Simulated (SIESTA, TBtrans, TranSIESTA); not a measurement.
# 1,2-ethanediamine between two Cu chains: electron transport

How does 1,2-ethanediamine between two Cu chains carry current as the voltage rises? The current runs along the third cell vector; the first and last atoms are layers of the leads.

Method: LDA, numerical atomic orbitals (DZP), PseudoDojo norm-conserving files converted to PSML; Green functions with half-infinite leads, in the first sound run; inputs show where later runs differ, in SIESTA 5.4.2, TranSIESTA 5.4.2 and TBtrans 5.4.2.

### 1. The starting structure

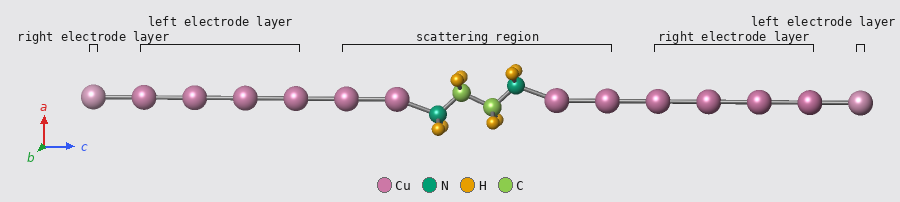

The starting structure, seen from the side, with the c axis across the page (copper pink, nitrogen teal, hydrogen orange, carbon green). Some periodic images of atoms are drawn too.

The cell holds 24 atoms: 12 Cu, 2 N, 8 H and 2 C. Cell: a = 9.048 Å, b = 9.000 Å, c = 32.554 Å, α = 90.0°, β = 90.0°, γ = 90.0°. Regions: left electrode layer, 4 atoms (4 Cu); scattering region, 16 atoms (4 Cu, 2 N, 8 H and 2 C); right electrode layer, 4 atoms (4 Cu). Vacuum lies along a and b. The structure's axis is c.

As a file:

```cif
data_structure
_symmetry_space_group_name_H-M 'P 1'
_symmetry_Int_Tables_number 1
_cell_length_a 9.0476
_cell_length_b 9.0000
_cell_length_c 32.5540
_cell_angle_alpha 90.000
_cell_angle_beta 90.000
_cell_angle_gamma 90.000
_cell_volume 2650.82
loop_
_atom_site_label
_atom_site_type_symbol
_atom_site_fract_x
_atom_site_fract_y
_atom_site_fract_z
_atom_site_occupancy
Cu1 Cu 0.50000 0.50000 0.03533 1
Cu2 Cu 0.50000 0.50000 0.10598 1
Cu3 Cu 0.50000 0.50000 0.17663 1
Cu4 Cu 0.50000 0.50000 0.24728 1
Cu5 Cu 0.50000 0.50000 0.31793 1
Cu6 Cu 0.50000 0.50000 0.38859 1
N7 N 0.42636 0.50000 0.44553 1
H8 H 0.35921 0.59040 0.44848 1
H9 H 0.35921 0.40960 0.44848 1
H10 H 0.60660 0.59796 0.47501 1
H11 H 0.60660 0.40205 0.47501 1
C12 C 0.53579 0.50000 0.47855 1
C13 C 0.46421 0.50000 0.52145 1
H14 H 0.39340 0.59796 0.52499 1
H15 H 0.39340 0.40205 0.52499 1
H16 H 0.64079 0.40960 0.55152 1
H17 H 0.64079 0.59040 0.55152 1
N18 N 0.57364 0.50000 0.55447 1
Cu19 Cu 0.50000 0.50000 0.61141 1
Cu20 Cu 0.50000 0.50000 0.68207 1
Cu21 Cu 0.50000 0.50000 0.75272 1
Cu22 Cu 0.50000 0.50000 0.82337 1
Cu23 Cu 0.50000 0.50000 0.89402 1
Cu24 Cu 0.50000 0.50000 0.96467 1
```

### 2. One principal layer of the lead

First the electrode alone: a periodic run of one principal layer, saved for the self-energies. Its Fermi level is the reference for all that follows.

ELEC.fdf reads:

```
SystemLabel ELEC
NumberOfAtoms 4
NumberOfSpecies 4
%block ChemicalSpeciesLabel
  1 29 Cu
  2 7 N
  3 1 H
  4 6 C
%endblock ChemicalSpeciesLabel
LatticeConstant 1.0 Ang
%block LatticeVectors
  9.047603 0.000000 0.000000
  0.000000 9.000000 0.000000
  0.000000 0.000000 9.200000
%endblock LatticeVectors
AtomicCoordinatesFormat Ang
%block AtomicCoordinatesAndAtomicSpecies
  4.523802 4.500000 1.150000 1
  4.523802 4.500000 3.450000 1
  4.523802 4.500000 5.750000 1
  4.523802 4.500000 8.050000 1
%endblock AtomicCoordinatesAndAtomicSpecies
XC.Functional LDA
XC.Authors PW92
PAO.BasisSize DZP
PAO.EnergyShift 0.01 Ry
PAO.SplitNorm 0.15
Mesh.Cutoff 300 Ry
ElectronicTemperature 300 K
Spin non-polarized
MaxSCFIterations 200
SCF.MustConverge true
SCF.DM.Tolerance 0.0001
SCF.H.Tolerance 0.001 eV
SCF.Mixer.Method Pulay
SCF.Mixer.Weight 0.1
SCF.Mixer.History 10
WriteMullikenPop 1
%block kgrid.MonkhorstPack
  1 0 0 0.0
  0 1 0 0.0
  0 0 34 0.0
%endblock kgrid.MonkhorstPack
Diag.ParallelOverK true
TS.HS.Save true
```

Run with:

```console
$ OMP_NUM_THREADS=1 mpirun -n 4 siesta ELEC.fdf > main.lead.out
```

The log of the run:

```text
[set-up: chosen lines alone; mixer, timer, moment and ruler lines and repeats of a warning are left out throughout]
                           *  WELCOME TO SIESTA  *
reinit: Reading from file ELEC.fdf
reinit: System Label: ELEC
Semicore shell(s) with  8 electrons included in the valence for Cu
%block PAO.Basis                 # Define Basis set
# WARNING: This information might be incomplete!
Cu                    5                    # Species label, number of l-shells
 n=3   0   1                         # n, l, Nzeta
   2.156
   1.000
 n=4   0   2                         # n, l, Nzeta
   6.229      4.484
   1.000      1.000
 n=3   1   1                         # n, l, Nzeta
   2.393
   1.000
 n=4   1   1                         # n, l, Nzeta
   6.229
   1.000
 n=3   2   2                         # n, l, Nzeta
   4.057      2.474
   1.000      1.000
N                     2                    # Species label, number of l-shells
 n=2   0   2                         # n, l, Nzeta
   3.968      2.641
   1.000      1.000
 n=2   1   2 P   1                   # n, l, Nzeta, Polarization, NzetaPol
   4.762      3.163
   1.000      1.000
H                     1                    # Species label, number of l-shells
 n=1   0   2 P   1                   # n, l, Nzeta, Polarization, NzetaPol
   5.296      3.586
   1.000      1.000
C                     2                    # Species label, number of l-shells
 n=2   0   2                         # n, l, Nzeta
   4.511      3.076
   1.000      1.000
 n=2   1   2 P   1                   # n, l, Nzeta, Polarization, NzetaPol
   5.414      3.684
   1.000      1.000
%endblock PAO.Basis
siesta: System type = chain
initatomlists: Number of atoms, orbitals, and projectors:      4    76    72
redata: Spin configuration                          = none
redata: Mesh Cutoff                                 =   300.0000 Ry
redata: Max. number of SCF Iter                     =      200
Total number of electrons:    76.000000
siesta: k-grid: Number of k-points = 18
Attempting to read DM from file... Failed...
InitMesh: MESH = 96 x 96 x 96 = 884736
InitMesh: Mesh cutoff (required, used) =   300.000   300.932 Ry
[...]
iscf     Eharris(eV)        E_KS(eV)     FreeEng(eV)     dDmax    Ef(eV) dHmax(eV)
   scf:    1   -19831.250387   -20352.856190   -20352.954754  3.639971  1.693138 63.700058
   scf:    2   -20689.710389   -20594.349042   -20594.374793  2.335568 -2.579977 11.910818
   scf:    3   -20605.418137   -20601.276504   -20601.312405  0.533937 -3.636056  4.295995
   scf:    4   -20602.024025   -20602.167015   -20602.186716  0.296261 -4.305016  0.518722
   scf:    5   -20602.218167   -20602.198478   -20602.221638  0.064800 -4.330644  0.199573
   scf:    6   -20602.202713   -20602.201203   -20602.225127  0.012129 -4.315033  0.057237
   scf:    7   -20602.198277   -20602.200538   -20602.225492  0.010366 -4.334354  0.075396
   scf:    8   -20602.201211   -20602.201334   -20602.225620  0.009802 -4.352993  0.058113
mix: Pulay -- inversion failed, > SVD [rank/size] 4 / 7
   scf:    9   -20602.200878   -20602.201220   -20602.225841  0.004930 -4.344107  0.008175
   scf:   10   -20602.201211   -20602.201216   -20602.225840  0.000067 -4.344158  0.008755
   scf:   11   -20602.201226   -20602.201221   -20602.225841  0.000052 -4.344367  0.007805
   scf:   12   -20602.201229   -20602.201225   -20602.225842  0.000073 -4.344858  0.006529
   scf:   13   -20602.201295   -20602.201261   -20602.225845  0.000488 -4.345642  0.000523
   scf:   14   -20602.201246   -20602.201254   -20602.225845  0.000212 -4.345873  0.001188
   scf:   15   -20602.201266   -20602.201260   -20602.225845  0.000084 -4.346058  0.000036
SCF Convergence by DM+H criterion
max |DM_out - DM_in|         :     0.0000835014
max |H_out - H_in|      (eV) :     0.0000360430
SCF cycle converged after 15 iterations
[...]
siesta: E_KS(eV) =           -20602.2013
[...]
Max    0.000016    constrained
[...]
siesta: Final energy (eV):
siesta:  Band Struct. =   -2862.571285
siesta:       Kinetic =    9513.756793
siesta:       Hartree =   17389.598325
siesta:         Edftu =       0.000000
siesta:       Eso     =       0.000000
siesta:    Ext. field =       0.000000
siesta:         Exch. =   -2325.971449
siesta:         Corr. =    -179.575584
siesta:     Bulk bias =       0.000000
siesta:   Exch.-corr. =   -2505.547033
siesta:  Ion-electron =  -44550.211831
siesta:       Ion-ion =    -449.797514
siesta:       Ekinion =       0.000000
siesta: D3 dispersion =       0.000000
siesta:         Total =  -20602.201260
siesta:         Fermi =      -4.346058
[...]
WARNING: BASIS_ENTHALPY and BASIS_HARRIS_ENTHALPY files are deprecated. They will be removed in future releases.
[...]
Mulliken Atomic Populations:
Atom #   charge [q] valence [e]  Species
     1    -0.000000   19.000000  Cu
     2     0.000000   19.000000  Cu
     3    -0.000000   19.000000  Cu
     4     0.000000   19.000000  Cu
--------------------
 Total    -0.000000
[...]
Job completed
Job completed
```

Wall time 7.5 s (4 MPI ranks of Intel Xeon Platinum 8375C at 2.90GHz (Ice Lake), shared host); peak memory 0.81 GiB.

Numbers from this step:

* free energy: -20602.2258 eV
* Fermi energy: -4.346 eV
* orbitals: 76
* largest coupling past the next principal layer: 0 eV

SIESTA lists orbital radii in bohr. The longest on the lead's atoms, 6.23 bohr, is 3.30 Å, so two such orbitals overlap up to 6.59 Å; the nearest atoms of layers two apart are 11.50 Å apart. The projectors of the pseudopotentials let the Hamiltonian reach a little farther than the overlap.

The open system couples each principal layer to its neighbours alone. The stored Hamiltonian has no element past the next layer.

[end of part 1 of 6]

[Logs are printed without paths, hosts, clocks, repeated set-up lines and the standing remarks that a program may print on its own settings, such as how far it seeks lower states.]

[Hosts, paths, dates, database ids (printed as entryN), source tags and the programs' standing remarks are cut or masked in the printed files.]

[The hand estimate by Mott's formula is printed only where it lies within 25 % of the full integral.]
